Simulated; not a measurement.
**C2H7AlO (SMILES C[CH2][AlH][OH]): HSE06/6-31G(d) (spherical functions)**

What is the vertical ionisation energy of C2H7AlO at HSE06/6-31G* (spherical functions)? 

The results are computed with an electronic-structure code.

61 further runs of the same task are left out: 61 set aside as unsound or not needed.

## (1) The molecule

C2H7AlO: 11 atoms, total charge 0, spin state singlet. SMILES: `C[CH2][AlH][OH]`. The shape is that of a PBE0-D4/def2-TZVP optimisation. This is one conformer, not always the lowest.

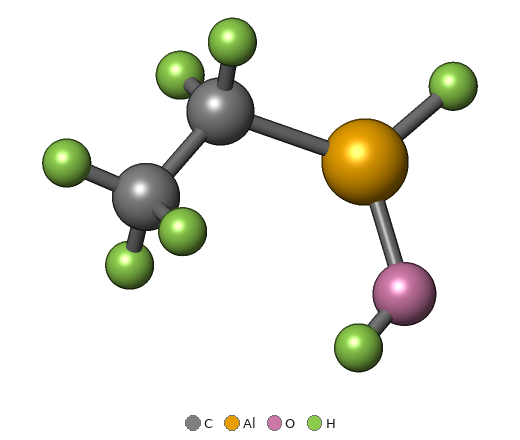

The structure, seen from a chosen angle (carbon grey, aluminium amber, oxygen pink, hydrogen green).

## (2) A single-point energy at HSE06/6-31G(d) (spherical functions)

molecule.yaml

```yaml
crystal:
  periodic: [false, false, false]
  atoms:
    - {symbol: C, position_ang: [-1.111600, 0.829400, 0.106400]}
    - {symbol: C, position_ang: [0.175900, 0.388000, 0.802000]}
    - {symbol: Al, position_ang: [1.254500, -0.947900, -0.137800]}
    - {symbol: O, position_ang: [0.762600, -1.576800, -1.639300]}
    - {symbol: H, position_ang: [-1.791000, -0.011900, -0.058700]}
    - {symbol: H, position_ang: [-1.662600, 1.575000, 0.687600]}
    - {symbol: H, position_ang: [-0.910600, 1.273300, -0.872900]}
    - {symbol: H, position_ang: [-0.049300, -0.010000, 1.800700]}
    - {symbol: H, position_ang: [0.818800, 1.256800, 0.997900]}
    - {symbol: H, position_ang: [2.622300, -1.522700, 0.412400]}
    - {symbol: H, position_ang: [-0.043800, -1.310100, -2.077800]}
basis:
  gaussian:
    orbitals: 6-31G_st_-spherical.json
hamiltonian:
  xc: hse06
accuracy: high
output:
  orbitals: {seedname: orbitals}
```

The basis set 6-31G* is read from a file made from the Basis Set Exchange's data (not shown).

The run is started by

```
$ dft run molecule.yaml --threads 1 --pin off --max-ram 3480MiB --events-out events.jsonl --progress --plain --runs-dir runs
```

Log:

```text
Warning: RAYON_NUM_THREADS=1 ignored (pool sized by the plan → 1); use --threads N
Functional definition: HSE06
  name "HSE06"
  parameter a = 0.25
  parameter omega = 0.11/bohr
  exchange = pbe_x - a*pbe_x_sr(omega) + a*exact_x_sr(omega)
  correlation = pbe_c
1781 factors; integrals over basis functions are off by at most 3.5e-9 eV
114 factors; integrals over basis functions are off by at most 9.1e-10 eV
mean field evaluation 1: about -10814.2386 eV, gradient 6.9e1 eV
mean field evaluation 2: about -10795.5715 eV, gradient 1.1e2 eV
mean field evaluation 4: about -10823.9255 eV, gradient 6.1e0 eV
mean field evaluation 8: about -10824.2468 eV, gradient 2.5e-1 eV
mean field evaluation 16: about -10824.2470 eV, gradient 8.1e-6 eV
mean field -10824.24703346 eV, -397.7837415415 hartree, gradient 4.6e-8 eV, S^2 0.000000; 0 other end points of the search recorded, 0 dependent functions left out
reference -10824.24703765 eV, -397.7837416954 hartree; 20, 20 occupied and 54, 54 virtual orbitals, 1781 factors
Total energy: -10824.24703765 eV, -397.7837416954 hartree
```

Wall time 6.3 s (1 thread of Arm Neoverse V2, shared host); peak memory 0.25 GiB.

## (3) The doublet cation

in.yaml

```yaml
crystal:
  periodic: [false, false, false]
  atoms:
    - symbol: C
      position_ang: [-1.111600, 0.829400, 0.106400]
    - symbol: C
      position_ang: [0.175900, 0.388000, 0.802000]
    - symbol: Al
      position_ang: [1.254500, -0.947900, -0.137800]
    - symbol: O
      position_ang: [0.762600, -1.576800, -1.639300]
    - symbol: H
      position_ang: [-1.791000, -0.011900, -0.058700]
    - symbol: H
      position_ang: [-1.662600, 1.575000, 0.687600]
    - symbol: H
      position_ang: [-0.910600, 1.273300, -0.872900]
    - symbol: H
      position_ang: [-0.049300, -0.010000, 1.800700]
    - symbol: H
      position_ang: [0.818800, 1.256800, 0.997900]
    - symbol: H
      position_ang: [2.622300, -1.522700, 0.412400]
    - symbol: H
      position_ang: [-0.043800, -1.310100, -2.077800]
basis:
  gaussian: {orbitals: 6-31G_st_-spherical.json}
accuracy: high
output: {orbitals: {seedname: orbitals}}
magnetization: {spin_polarized: true, initial_magnetization: 1}
hamiltonian: {xc: hse06}
total_charge: 1
```

The basis set 6-31G* is read from a file made from the Basis Set Exchange's data (not shown).

The run is started by

```
$ dft run in.yaml --threads 1 --pin off --max-ram 3480MiB --events-out events.jsonl --progress --plain --runs-dir runs
```

Log:

```text
Warning: RAYON_NUM_THREADS=1 ignored (pool sized by the plan → 1); use --threads N
[... 6 set-up lines as earlier in the session ...]
1779 factors; integrals over basis functions are off by at most 3.5e-9 eV
114 factors; integrals over basis functions are off by at most 9.1e-10 eV
mean field evaluation 1: about -10792.4285 eV, gradient 6.9e1 eV
mean field evaluation 2: about -10700.0208 eV, gradient 1.4e2 eV
mean field evaluation 4: about -10812.7040 eV, gradient 1.7e1 eV
mean field evaluation 8: about -10814.7166 eV, gradient 4.1e-1 eV
mean field evaluation 16: about -10814.7398 eV, gradient 1.3e-3 eV
mean field evaluation 32: about -10813.1379 eV, gradient 1.3e1 eV
mean field -10814.73981532 eV, -397.4343577191 hartree, gradient 9.3e-8 eV, S^2 0.758262; 2 other end points of the search recorded, 0 dependent functions left out
reference -10814.73981956 eV, -397.4343578748 hartree; 20, 19 occupied and 54, 55 virtual orbitals, 1779 factors
Total energy: -10814.73981956 eV, -397.4343578748 hartree
```

Run time: 12 s. Hardware: 1 thread of Arm Neoverse V2, shared host; peak memory 0.36 GiB.

## (4) Outcome

Level: HSE06/6-31G* (spherical functions).

```
                                          quantity          value
                     singlet C2H7AlO: total energy  -397.78374 Eh
                      singlet C2H7AlO: HOMO energy       -6.95 eV
                      singlet C2H7AlO: LUMO energy       -0.63 eV
                    singlet C2H7AlO: HOMO–LUMO gap        6.31 eV
                      doublet cation: total energy  -397.43436 Eh
doublet cation: HOMO energy (highest over α and β)      -14.04 eV
 doublet cation: LUMO energy (lowest over α and β)      -12.04 eV
                              doublet cation: ⟨S²⟩          0.758
vertical ionisation energy (to the doublet cation)       9.507 eV
```

Removing an electron at fixed nuclei costs 9.51 eV (917 kJ/mol). The negative HOMO energy of the first species, 6.95 eV, lies 2.56 eV below that difference.
